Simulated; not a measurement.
Geometry relaxation, with input and output: ZrH₄ClO₃F (part 1 of 2)

ZrH₄ClO₃F, computed with RKS BLYP-D4/def2-SVP.

The input holds or restrains some coordinates. It belongs to a series of runs on one base structure; here: pulled along the bonds that form and break, towards end A. Figures and captions count atoms from 1; the log counts them from 0 in places.

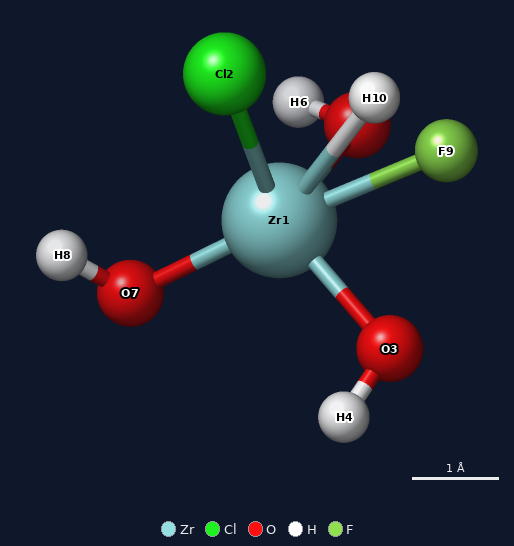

Figure 1. The starting structure (ball-and-stick view, seen at a tilt; atoms are numbered from 1 in the order of the input). Sticks mark near contacts.

### Input file
```yaml
crystal:
  periodic: [false, false, false]
  atoms:
    - { symbol: Zr, position_ang: [0.0, 0.0, 0.0] }
    - { symbol: Cl, position_ang: [0.0, 0.0, 2.87] }
    - { symbol: O, position_ang: [1.952, 0.0, -0.6893] }
    - { symbol: H, position_ang: [2.2684, -0.9521, -0.806] }
    - { symbol: O, position_ang: [-0.975, 1.6891, -0.6893] }
    - { symbol: H, position_ang: [-1.9328, 1.4584, -0.9117] }
    - { symbol: O, position_ang: [-0.975, -1.6891, -0.6893] }
    - { symbol: H, position_ang: [-1.4296, -2.1548, 0.0831] }
    - { symbol: F, position_ang: [1.1957, 1.8033, 0.7189] }
    - { symbol: H, position_ang: [0.8728, 1.3162, 1.9315] }
basis:
  gaussian: { orbitals: def2-SVP }
hamiltonian:
  xc: blyp
  dispersion: d4
relax:
  f_tol: 0.15
  max_steps: 25
  restrain:
    - { distance: [0, 8], at: 3.18, k: 30.0 }
    - { distance: [9, 1], at: 2.57, k: 30.0 }
    - { distance: [0, 1], at: 2.52, k: 30.0 }
    - { distance: [9, 8], at: 0.92, k: 30.0 }
output:
  orbitals: {}
```

Command:
```bash
dft run input.yaml --threads 4 --pin off --max-ram 5120MiB --backend cpu --events-out ev --progress --plain --runs-dir out
```

### Output
```
The last accepted step is kept in [file] (removed where the run ends without a failure and the disk answers)
Engine: dft, x86_64-unknown-linux-gnu
Functional definition: BLYP
  parameter beta = 0.0042
  parameter a = 0.04918
  parameter b = 0.132
  parameter c = 0.2533
  parameter d = 0.349
  exchange = b88_x(beta = beta)
  correlation = lyp_c(a = a, b = b, c = c, d = d)
1282 factors; their error is unknown
mean field evaluation 1: about -22695.4325 eV, gradient 1.1e2 eV
mean field evaluation 2: about -22232.9184 eV, gradient 3.9e2 eV
mean field evaluation 4: about -22713.0543 eV, gradient 5.1e1 eV
mean field evaluation 8: about -22718.8460 eV, gradient 1.7e0 eV
mean field evaluation 16: about -22718.8108 eV, gradient 4.4e-3 eV
mean field -22718.81081551 eV, -834.9008981069 hartree, gradient 2.7e-5 eV, S^2 0.000000; 0 other end points of the search recorded, 0 dependent functions left out
the calculation of the forces begins
reference -22718.81128236 eV, -834.9009152632 hartree; 33, 33 occupied and 92, 92 virtual orbitals, 1282 factors
relax step   1: F+E_penalty+E_count = -22719.26100496 eV  Δ(F+E_penalty+E_count) = +0.000e0 eV  max|allowed force component| = 3.392e0 eV/Å  E_restraint = 24.76770255 eV  max|allowed force component, restraints' pulls added| = 2.454e1 eV/Å  Δτ_max = 0.0000 Å  (34 SCF iters, accepted)
  distance Zr 0 - F 8 = 2.2800 Å
  distance H 9 - Cl 1 = 1.8371 Å
  distance Zr 0 - Cl 1 = 2.8700 Å
  distance H 9 - F 8 = 1.3461 Å
these checks for a lower state are left out or cut short: starts, cluster_reference, orbital_swaps, neighbouring_geometries, increment
1282 factors; their error is unknown
mean field -22719.21273648 eV, -834.9156684301 hartree, gradient 1.4e-5 eV, S^2 0.000000; 0 other end points of the search recorded, 0 dependent functions left out
[... from here on the field's lines of each further geometry are left out, up to the last ...]
relax step   2: F+E_penalty+E_count = -22719.65729274 eV  Δ(F+E_penalty+E_count) = -3.963e-1 eV  max|allowed force component| = 3.795e0 eV/Å  E_restraint = 10.59049095 eV  max|allowed force component, restraints' pulls added| = 1.491e1 eV/Å  Δτ_max = 0.1943 Å  (39 SCF iters, accepted)
relax step   3: F+E_penalty+E_count = -22720.03117775 eV  Δ(F+E_penalty+E_count) = -3.739e-1 eV  max|allowed force component| = 5.075e0 eV/Å  E_restraint = 2.99121326 eV  max|allowed force component, restraints' pulls added| = 8.041e0 eV/Å  Δτ_max = 0.1947 Å  (38 SCF iters, accepted)
relax step   4: F+E_penalty+E_count = -22720.61161775 eV  Δ(F+E_penalty+E_count) = -5.804e-1 eV  max|allowed force component| = 3.292e0 eV/Å  E_restraint = 0.48147589 eV  max|allowed force component, restraints' pulls added| = 4.637e0 eV/Å  Δτ_max = 0.1949 Å  (38 SCF iters, accepted)
relax step   5: F+E_penalty+E_count = -22721.04233911 eV  Δ(F+E_penalty+E_count) = -4.307e-1 eV  max|allowed force component| = 9.271e-1 eV/Å  E_restraint = 0.01436651 eV  max|allowed force component, restraints' pulls added| = 9.345e-1 eV/Å  Δτ_max = 0.1903 Å  (36 SCF iters, accepted)
relax step   6: F+E_penalty+E_count = -22721.13217014 eV  Δ(F+E_penalty+E_count) = -8.983e-2 eV  max|allowed force component| = 7.742e-1 eV/Å  E_restraint = 0.01774662 eV  max|allowed force component, restraints' pulls added| = 5.186e-1 eV/Å  Δτ_max = 0.1941 Å  (31 SCF iters, accepted)
relax step   7: F+E_penalty+E_count = -22721.24418181 eV  Δ(F+E_penalty+E_count) = -1.120e-1 eV  max|allowed force component| = 6.202e-1 eV/Å  E_restraint = 0.00953026 eV  max|allowed force component, restraints' pulls added| = 6.202e-1 eV/Å  Δτ_max = 0.2000 Å  (34 SCF iters, accepted)
relax step   8: F+E_penalty+E_count = -22721.32523217 eV  Δ(F+E_penalty+E_count) = -8.105e-2 eV  max|allowed force component| = 7.975e-1 eV/Å  E_restraint = 0.00873506 eV  max|allowed force component, restraints' pulls added| = 6.876e-1 eV/Å  Δτ_max = 0.2000 Å  (34 SCF iters, accepted)
relax step   9: F+E_penalty+E_count = -22721.39550906 eV  Δ(F+E_penalty+E_count) = -7.028e-2 eV  max|allowed force component| = 5.854e-1 eV/Å  E_restraint = 0.01002590 eV  max|allowed force component, restraints' pulls added| = 3.760e-1 eV/Å  Δτ_max = 0.2000 Å  (34 SCF iters, accepted)
relax step  10: F+E_penalty+E_count = -22721.12569680 eV  Δ(F+E_penalty+E_count) = +2.698e-1 eV  max|allowed force component| = 2.792e0 eV/Å  E_restraint = 0.00661373 eV  max|allowed force component, restraints' pulls added| = 2.792e0 eV/Å  Δτ_max = 0.1921 Å  (35 SCF iters, rejected (line search))
relax step  11: F+E_penalty+E_count = -22721.42352354 eV  Δ(F+E_penalty+E_count) = -2.801e-2 eV  max|allowed force component| = 6.305e-1 eV/Å  E_restraint = 0.01064244 eV  max|allowed force component, restraints' pulls added| = 1.454e-1 eV/Å  Δτ_max = 0.0961 Å  (30 SCF iters, accepted)
relax step  12: F+E_penalty+E_count = -22721.42301081 eV  Δ(F+E_penalty+E_count) = +5.127e-4 eV  max|allowed force component| = 6.781e-1 eV/Å  E_restraint = 0.00852974 eV  max|allowed force component, restraints' pulls added| = 6.279e-1 eV/Å  Δτ_max = 0.0985 Å  (30 SCF iters, accepted)
relax step  13: F+E_penalty+E_count = -22721.44256957 eV  Δ(F+E_penalty+E_count) = -1.956e-2 eV  max|allowed force component| = 6.278e-1 eV/Å  E_restraint = 0.00925627 eV  max|allowed force component, restraints' pulls added| = 2.918e-1 eV/Å  Δτ_max = 0.1085 Å  (29 SCF iters, accepted)
relax step  14: F+E_penalty+E_count = -22721.42747550 eV  Δ(F+E_penalty+E_count) = +1.509e-2 eV  max|allowed force component| = 8.298e-1 eV/Å  E_restraint = 0.01025607 eV  max|allowed force component, restraints' pulls added| = 2.602e-1 eV/Å  Δτ_max = 0.1999 Å  (34 SCF iters, rejected (line search))
relax step  15: F+E_penalty+E_count = -22721.45044089 eV  Δ(F+E_penalty+E_count) = -7.871e-3 eV  max|allowed force component| = 6.736e-1 eV/Å  E_restraint = 0.01088060 eV  max|allowed force component, restraints' pulls added| = 1.582e-1 eV/Å  Δτ_max = 0.0988 Å  (30 SCF iters, accepted)
the calculation of the forces begins
reference -22721.00275009 eV, -834.9814502171 hartree; 33, 33 occupied and 92, 92 virtual orbitals, 1282 factors
relax step  16: F+E_penalty+E_count = -22721.45404579 eV  Δ(F+E_penalty+E_count) = -3.605e-3 eV  max|allowed force component| = 5.944e-1 eV/Å  E_restraint = 0.01047590 eV  max|allowed force component, restraints' pulls added| = 1.468e-1 eV/Å  Δτ_max = 0.0766 Å  (29 SCF iters, accepted)
```

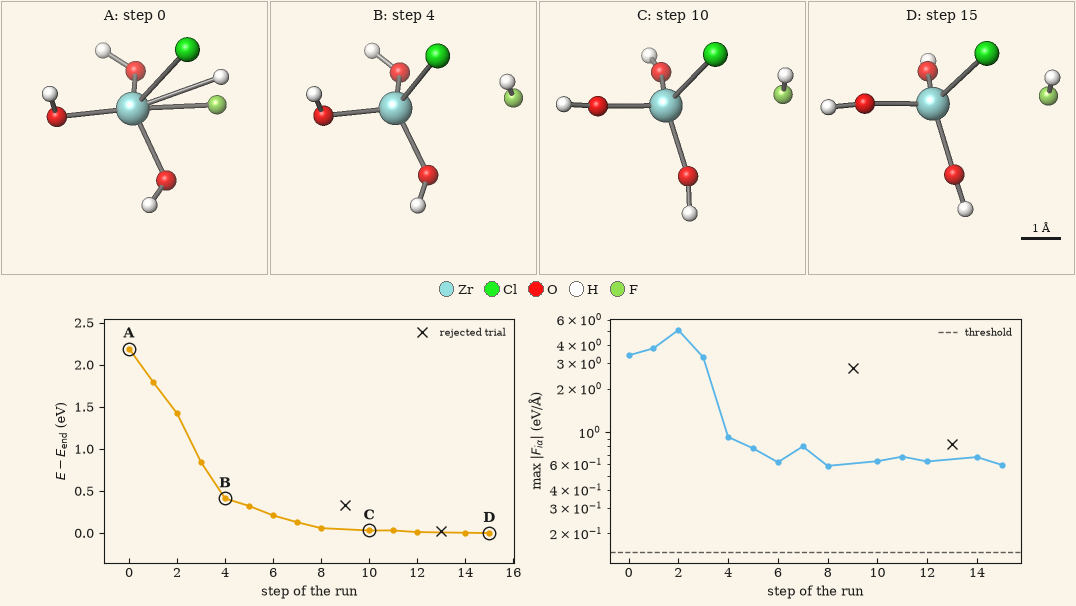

Figure 2. Frames of the restrained relaxation (ball-and-stick view, seen at a tilt) above the curves, on which the letters mark them (the first geometry is step 0 here and step 1 in the log).

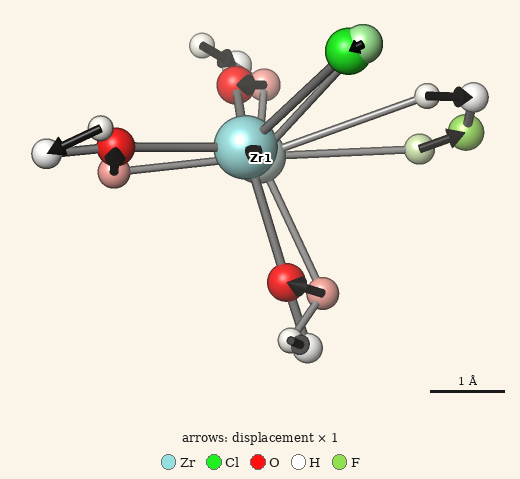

Figure 3. Start (faint) and end (solid) with the displacements as black arrows, at true length (ball-and-stick view, seen at a tilt). The two geometries are laid on each other by the best rigid fit. H8 moves most after the best rigid fit: 0.82 Å. Largest moves by element: H 0.82 Å, F 0.68 Å, O 0.63 Å, Zr 0.38 Å, Cl 0.23 Å. Distances before and after: Zr1–F9 2.280 → 3.174 Å, Zr1–H10 2.495 → 3.186 Å, F9–H10 1.346 → 0.935 Å, Zr1–Cl2 2.870 → 2.501 Å. New bonds form: F9–H10 (1.35 → 0.93 Å). Bonds break: Zr1–F9 (2.28 → 3.17 Å). Among the angles that change: Zr1–O3–H4 109.5° → 170.5°, Zr1–O5–H6 109.5° → 168.8°, Zr1–O7–H8 109.5° → 166.7°. The energy falls by 2.193 eV in 15 geometry steps. Largest force component: 3.4 eV/Å at the start, 0.59 eV/Å at the end. The line search rejected the trial steps at points 9, 13 (counted from 0) and went back. (Atoms are counted from 1 in the order of the input.)

```
  distance Zr 0 - F 8 = 3.1736 Å
  distance H 9 - Cl 1 = 2.5612 Å
  distance Zr 0 - Cl 1 = 2.5011 Å
  distance H 9 - F 8 = 0.9349 Å
1282 factors; their error is unknown
mean field -22721.00227268 eV, -834.9814326726 hartree, gradient 2.2e-5 eV, S^2 0.000000; 1 other end points of the search recorded, 0 dependent functions left out
the calculation of the forces begins
reference -22721.00275009 eV, -834.9814502171 hartree; 33, 33 occupied and 92, 92 virtual orbitals, 1282 factors
Total energy: -22721.45452320 eV, -834.9980525725 hartree
Atom 0 at    -0.161544    -0.284312     0.198735 Å, force     0.112140     0.208722     0.470761 eV/Å
Atom 1 at    -0.029269    -0.082561     2.688127 Å, force     0.100207     0.161265    -0.594420 eV/Å
Atom 2 at     1.571674    -0.515641    -0.614749 Å, force    -0.009816    -0.011360     0.049322 eV/Å
Atom 3 at     2.400825    -0.504933    -1.113316 Å, force     0.003940     0.004765    -0.005290 eV/Å
Atom 4 at    -1.157160     1.158757    -0.605713 Å, force    -0.004162    -0.028625     0.049075 eV/Å
Atom 5 at    -1.495730     1.917668    -1.101334 Å, force     0.002347     0.011275    -0.006089 eV/Å
Atom 6 at    -1.158917    -1.903563    -0.118745 Å, force     0.005806     0.007298     0.013023 eV/Å
Atom 7 at    -1.652609    -2.648060    -0.490826 Å, force     0.003904     0.004525     0.002844 eV/Å
Atom 8 at     1.417501     2.330727     1.059013 Å, force     0.006981     0.017272    -0.516141 eV/Å
Atom 9 at     1.241729     2.002917     1.916709 Å, force    -0.221348    -0.375137     0.536914 eV/Å
Dipole moment:    -0.041016    -0.068255    -0.631430 e Å
```

### Trajectory as extended XYZ (Å, eV, eV/Å), 16 frames, from step=1 to step=16
```
10
Properties=species:S:1:pos:R:3:forces:R:3 step=1 energy=-22719.26101
Zr    0.0000    0.0000    0.0000    1.3580   1.9379  -1.0008
Cl    0.0000    0.0000    2.8700    0.4897   0.7282  -1.9527
O     1.9520    0.0000   -0.6893   -1.6105  -2.1787   0.2285
H     2.2684   -0.9521   -0.8060   -0.2147   1.0235  -0.1682
O    -0.9750    1.6891   -0.6893   -0.7635  -2.3974   0.2964
H    -1.9328    1.4584   -0.9117    1.0099   0.4186   0.0403
O    -0.9750   -1.6891   -0.6893    0.2940   0.9551   2.1216
H    -1.4296   -2.1548    0.0831    0.3468   0.2177  -1.1645
F     1.1957    1.8033    0.7189   -1.1724  -1.1272   3.3916
H     0.8728    1.3162    1.9315    0.2628   0.4222  -1.7921
10
Properties=species:S:1:pos:R:3:forces:R:3 step=2 energy=-22719.65729
Zr   -0.0697   -0.1063    0.0265    2.5323   3.7950  -0.2981
Cl   -0.0658   -0.0993    2.8254    0.1604   0.2323  -2.1146
O     1.9224   -0.0181   -0.6815   -2.2586  -1.6857   0.6568
H     2.2684   -0.9473   -0.8089   -0.0960   0.6848  -0.1420
O    -0.9747    1.6566   -0.6814   -0.2437  -2.6829   0.6407
H    -1.9279    1.4619   -0.9129    0.6620   0.3548  -0.0110
O    -0.9769   -1.6900   -0.6777   -0.2869  -0.1648   1.1153
H    -1.4301   -2.1570    0.0764    0.0305  -0.1562  -0.7384
F     1.2766    1.9313    0.8407   -1.5246  -1.9489   3.5847
H     0.9542    1.4393    1.8113    1.0246   1.5719  -2.6932
10
Properties=species:S:1:pos:R:3:forces:R:3 step=3 energy=-22720.03118
Zr   -0.1218   -0.1860    0.0567    3.3136   5.0753   0.1537
Cl   -0.1302   -0.1969    2.7426    0.0061   0.0032  -1.9663
O     1.8782   -0.0401   -0.6655   -2.4087  -1.3320   0.8513
H     2.2679   -0.9405   -0.8108   -0.0416   0.4350  -0.1153
O    -0.9722    1.6096   -0.6662    0.0309  -2.6205   0.8090
H    -1.9220    1.4664   -0.9138    0.4038   0.2727  -0.0452
O    -0.9871   -1.7038   -0.6714   -0.7855  -1.1811   0.0895
H    -1.4354   -2.1669    0.0703   -0.2998  -0.5463  -0.3098
F     1.3499    2.0451    0.9538   -0.2584  -0.1525  -0.0353
H     1.0493    1.5840    1.7223    0.0397   0.0462   0.5685
```

Timing: a run of the BLYP-D4/def2-SVP relaxation behind this (10 atoms in its input) needed 34 s (wall time) on 4 threads of Arm Neoverse V1, with a peak memory of 0.19 GiB. The host was shared, so the time is rough. The program was a development build.
